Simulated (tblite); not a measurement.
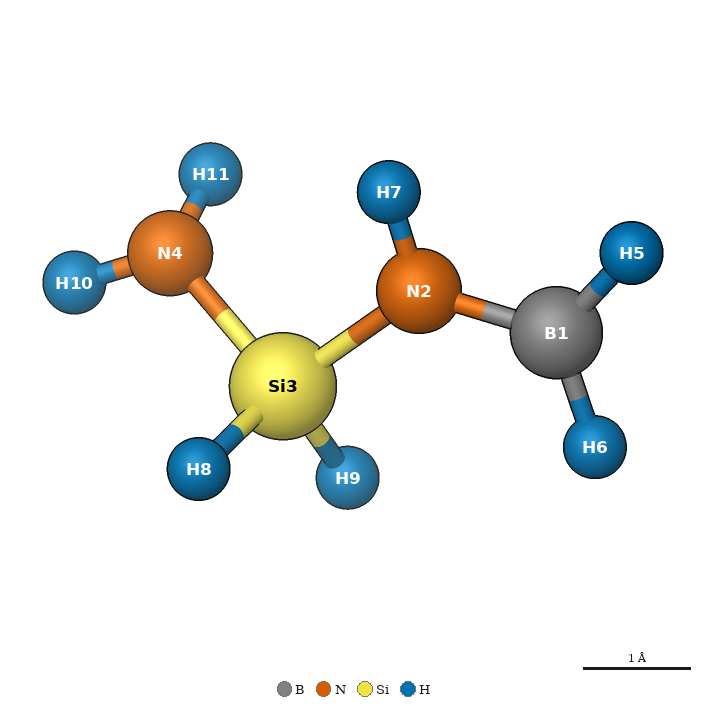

The view is orthographic, and the bar gives the scale. Computed geometry: GFN2-xTB optimisation. A GFN2-xTB frequency run at this geometry shows a minimum.

Reconstruct the coordinates (Å) as seen: x to the right, y up, z towards the viewer, origin at the mean of the atomic positions.

```xyz
11
BH7N2Si
B    1.91  -0.09   0.87
N    0.63   0.31   0.52
Si  -0.65  -0.59  -0.26
N   -1.71   0.66  -0.81
H    2.62   0.66   1.44
H    2.27  -1.16   0.57
H    0.34   1.23   0.81
H   -1.44  -1.36   0.70
H   -0.04  -1.45  -1.28
H   -2.61   0.38  -1.18
H   -1.33   1.40  -1.38
```

Cost: the GFN2-xTB harmonic vibrations run behind this (11 atoms in its input) took 0.18 s of wall time on one thread of Arm Neoverse V1, with a peak memory of 0.18 GiB. The host was shared, so the time is rough.
